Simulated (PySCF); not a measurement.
**Geometry relaxation of CAlF$_{3}$N (charge −1)**

CAlF$_{3}$N, charge −1, computed with PBE0-D3(BJ)/def2-SVPD geometry optimisation, gas phase (PySCF 2.14.0).

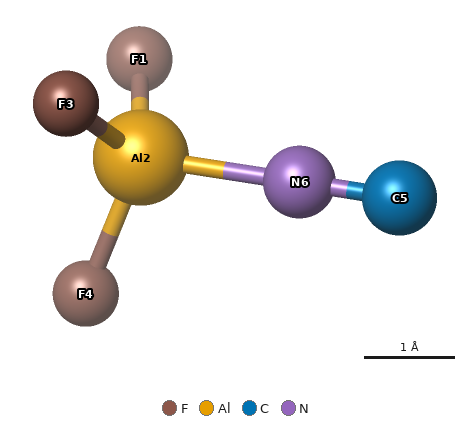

*The starting structure (ball-and-stick view, seen at a tilt; atoms are numbered from 1 in the order of the input). Sticks mark near contacts.*

Results in brief

```json
{"quantity": "outcome", "value": "converged"}
{"quantity": "total energy", "value": "−634.302882 hartree"}
{"quantity": "point group", "value": "C3v"}
{"quantity": "hardware", "value": "1 CPU thread, shared host"}
{"quantity": "wall time", "value": "48 s"}
{"quantity": "peak memory", "value": "0.59 GiB"}
```

The input
```
{"job": {"xc": "PBE0", "basis": "def2-SVPD", "d3": "d3bj", "grid": 2, "kind": "geom", "shake": 0.01}, "charge": -1, "multiplicity": 1, "parts": [{"atoms": "0-3", "charge": 0, "multiplicity": 1}, {"atoms": "4-5", "charge": -1, "multiplicity": 1}]}
F     -1.304838    -0.305211    -0.733508
Al     0.105393     0.289545    -0.074869
F     -0.195749     1.117072     1.357748
F      1.249161    -0.953846     0.149010
C      1.314820     2.241263    -2.042030
N      0.847769     1.496457    -1.273037
```

The first line tells a small driver script what to run in PySCF; the rest is the geometry in Å.

Run as:
```bash
OMP_NUM_THREADS=1 python <driver script> task.json out
```

Log
```
step   0  E = -634.30180138  max force = 0.016097
step   1  E = -634.30282845  max force = 0.003160
step   2  E = -634.30287470  max force = 0.001380
step   3  E = -634.30288180  max force = 0.000173
optimisation converged
```

Trajectory as extended XYZ (Å, eV, eV/Å), 4 frames, from step=0 to step=3
```
6
Properties=species:S:1:pos:R:3:forces:R:3 step=0 energy=-17260.23117
F    -1.3048   -0.3052   -0.7335   -0.8277  -0.3592  -0.3540
Al    0.1054    0.2895   -0.0749    0.8259  -0.0703   0.0494
F    -0.1958    1.1171    1.3578   -0.1041   0.2368   0.5129
F     1.2492   -0.9538    0.1490   -0.0175  -0.0316   0.0485
C     1.3148    2.2413   -2.0420    0.2343   0.3777  -0.3824
N     0.8478    1.4965   -1.2730   -0.1109  -0.1534   0.1257
6
Properties=species:S:1:pos:R:3:forces:R:3 step=1 energy=-17260.25912
F    -1.3388   -0.3214   -0.7161    0.1625   0.0700   0.0757
Al    0.1216    0.2893   -0.0690   -0.1525   0.0469   0.0252
F    -0.1699    1.1310    1.3897    0.0259  -0.0635  -0.1407
F     1.2475   -0.9627    0.1781    0.0002  -0.0062  -0.0073
C     1.3109    2.2372   -2.0913    0.0034   0.0091  -0.0144
N     0.8508    1.4907   -1.3123   -0.0394  -0.0563   0.0616
6
Properties=species:S:1:pos:R:3:forces:R:3 step=2 energy=-17260.26038
F    -1.3353   -0.3187   -0.7107    0.0611   0.0227   0.0316
Al    0.1222    0.2900   -0.0682   -0.0710   0.0131   0.0142
F    -0.1669    1.1343    1.3845    0.0119  -0.0175  -0.0466
F     1.2477   -0.9627    0.1781    0.0047  -0.0093  -0.0027
C     1.3064    2.2336   -2.0926   -0.0040  -0.0027  -0.0023
N     0.8479    1.4877   -1.3119   -0.0027  -0.0061   0.0058
6
Properties=species:S:1:pos:R:3:forces:R:3 step=3 energy=-17260.26057
F    -1.3338   -0.3184   -0.7028   -0.0033  -0.0044   0.0032
Al    0.1227    0.2909   -0.0668   -0.0048  -0.0033   0.0026
F    -0.1621    1.1396    1.3815    0.0035   0.0089   0.0063
F     1.2482   -0.9625    0.1790    0.0021  -0.0036  -0.0007
C     1.3018    2.2294   -2.0975   -0.0040  -0.0027  -0.0029
N     0.8452    1.4850   -1.3142    0.0064   0.0051  -0.0086
```

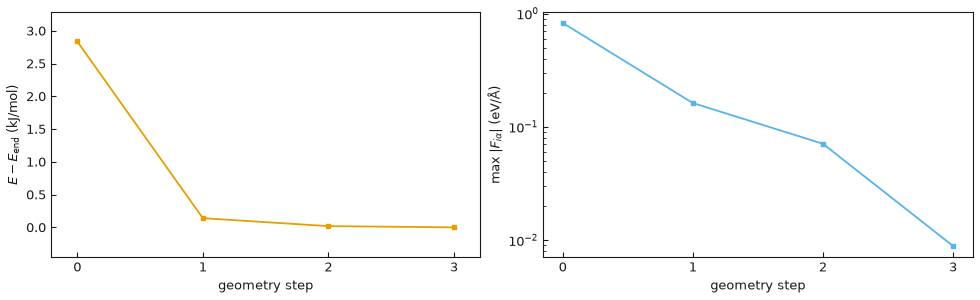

*Progress of the relaxation, step by step (steps are counted from 0).*

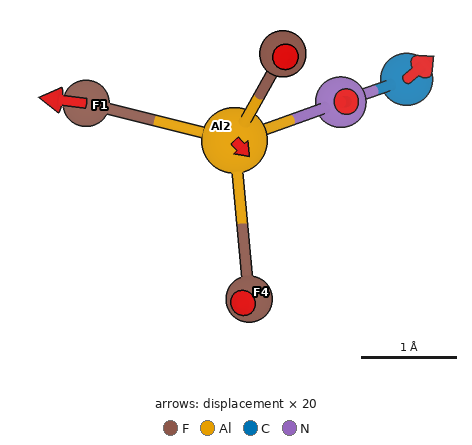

*The starting structure with the displacements as red arrows, magnified 20 times (ball-and-stick view, seen at a tilt). The two geometries are laid on each other by the best rigid fit.*

Over 3 geometry steps the energy falls by 2.84 kJ/mol. Largest force component: 0.83 eV/Å at the start, 0.0089 eV/Å at the end. The largest moves after the best rigid fit, 0.026 Å, are those of F1 and C5. By element the largest moves are F 0.026 Å, C 0.026 Å, N 0.022 Å, Al 0.012 Å. Among the contacts that change: F1–Al2 1.666 → 1.702 Å, Al2–F3 1.682 → 1.703 Å, Al2–N6 1.856 → 1.872 Å, C5–N6 1.168 → 1.173 Å. (Atoms are counted from 1 in the order of the input.)

Hardware: one thread of Intel Xeon Platinum 8259CL. The machine was shared with other jobs.
